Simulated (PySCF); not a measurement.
## Single-point calculation of AuI₂ (charge −1)

- system: AuI₂, charge −1
- method: RKS B3LYP, Au def2-SVP with ECP60, I def2-SVP with ECP28; non-relativistic Hamiltonian with a scalar-relativistic core potential; density fitting (PySCF 2.14.0)

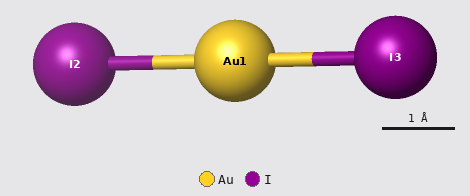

Fig. 1: The structure as given in the input (ball-and-stick view, seen at a tilt; atoms are numbered from 1 in the order of the input). Sticks mark near contacts. Bond lengths as drawn: Au–I 2.51 Å.

## Key numbers

```json
{"quantity": "outcome", "value": "converged"}
{"quantity": "total energy", "value": "−731.576267 hartree"}
{"quantity": "HOMO", "value": "−1.95 eV"}
{"quantity": "LUMO", "value": "3.64 eV"}
{"quantity": "hardware", "value": "2 threads of Intel Xeon @ 2.50GHz (Skylake/Cascade Lake), 32 GiB of memory available, shared host"}
{"quantity": "wall time", "value": "3 s (CPU time 6 s)"}
{"quantity": "peak memory", "value": "0.32 GiB"}
```

## Input file
```python
mol = gto.M(atom='''
Au     0.00000     0.00000     0.00000
I      0.00000     0.00000     2.51100
I      0.00000     0.00000    -2.51100''',
    basis={'Au': 'def2-SVP', 'I': 'def2-SVP'},
    ecp={'Au': 'def2-SVP', 'I': 'def2-SVP'},
    charge=-1, spin=0)
mf = dft.RKS(mol, xc='B3LYP')
mf.grids.atom_grid = (50, 194)  # f atoms: at least (60, 302), unpruned
mf = mf.density_fit()  # Au def2-universal-JKFIT, I def2-universal-JKFIT
mf.conv_tol = 1e-08; mf.max_cycle = 55
mf.kernel(dm0)
```

The script is an equivalent of the set-up of the self-consistent field. The run itself was carried out by a driver, which started from the orbitals of the step before it where there was one and computed the further properties.

Launch command:
```bash
OMP_NUM_THREADS=2 python <driver script>
```

## The program's output
```
init E= -735.896615383367
  HOMO = 0.0534674031842225  LUMO = 0.159332862384999  gap/eV = 2.88075
cycle= 1 E= -730.535355589616  delta_E= 5.36  |g|= 2.16  |ddm|= 4.12
  HOMO = 0.0900702170695536  LUMO = 0.106158364429944  gap/eV = 0.43778
cycle= 2 E= -730.25114344087  delta_E= 0.284  |g|= 2.29  |ddm|= 6.18
  HOMO = -0.112894890780489  LUMO = 0.0768466529853997  gap/eV = 5.16313
cycle= 3 E= -731.476967140926  delta_E= -1.23  |g|= 0.631  |ddm|= 3.73
  HOMO = -0.0556091578263874  LUMO = 0.144816202667557  gap/eV = 5.45385
cycle= 4 E= -731.566549548912  delta_E= -0.0896  |g|= 0.202  |ddm|=  1.1
  HOMO = -0.0720701294664424  LUMO = 0.133097794540984  gap/eV = 5.58290
cycle= 5 E= -731.576241089728  delta_E= -0.00969  |g|= 0.00976  |ddm|= 0.251
  HOMO = -0.0713432765702423  LUMO = 0.133765346802944  gap/eV = 5.58129
cycle= 6 E= -731.576266735233  delta_E= -2.56e-05  |g|= 0.00127  |ddm|= 0.0163
  HOMO = -0.0715167979648553  LUMO = 0.133619717655171  gap/eV = 5.58205
cycle= 7 E= -731.576267158266  delta_E= -4.23e-07  |g|= 3.67e-05  |ddm|= 0.00227
  HOMO = -0.0715102618076564  LUMO = 0.133627512772651  gap/eV = 5.58208
cycle= 8 E= -731.576267158808  delta_E= -5.42e-10  |g|= 2.16e-05  |ddm|= 0.000127
  HOMO = -0.0715121243332957  LUMO = 0.133624735376326  gap/eV = 5.58206
```

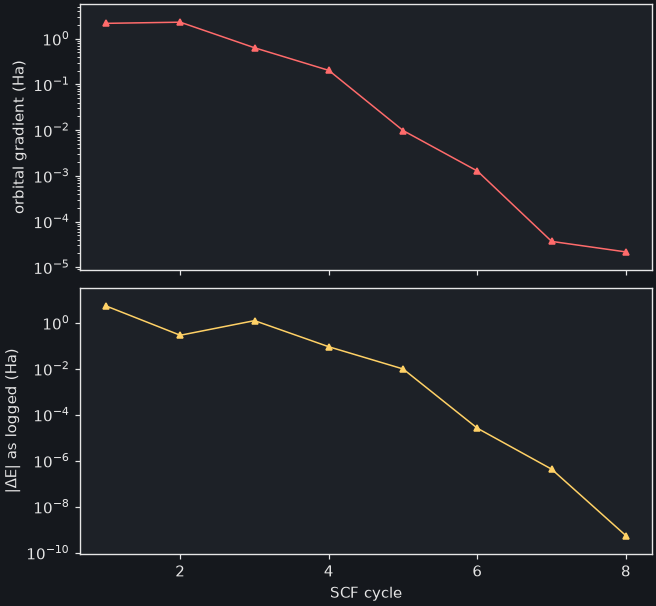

Fig. 2: Convergence of the self-consistent field: orbital gradient and size of the energy change against the SCF cycle. The residual falls almost steadily, with no more than small rises.

```
Extra cycle  E= -731.576267158798  delta_E= 9.55e-12  |g|= 2.28e-05  |ddm|= 7.33e-05
converged SCF energy = -731.576267158798
```

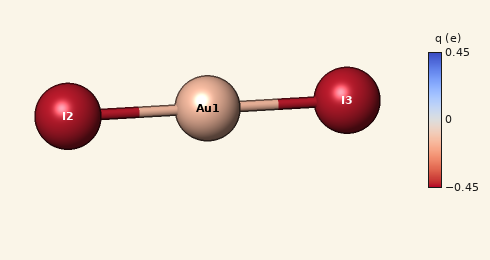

Fig. 3: Mulliken charges, as the colour of each atom (ball-and-stick view, seen at a tilt; atoms are numbered from 1 in the order of the input). By element: Au −0.14 and I −0.43 e.
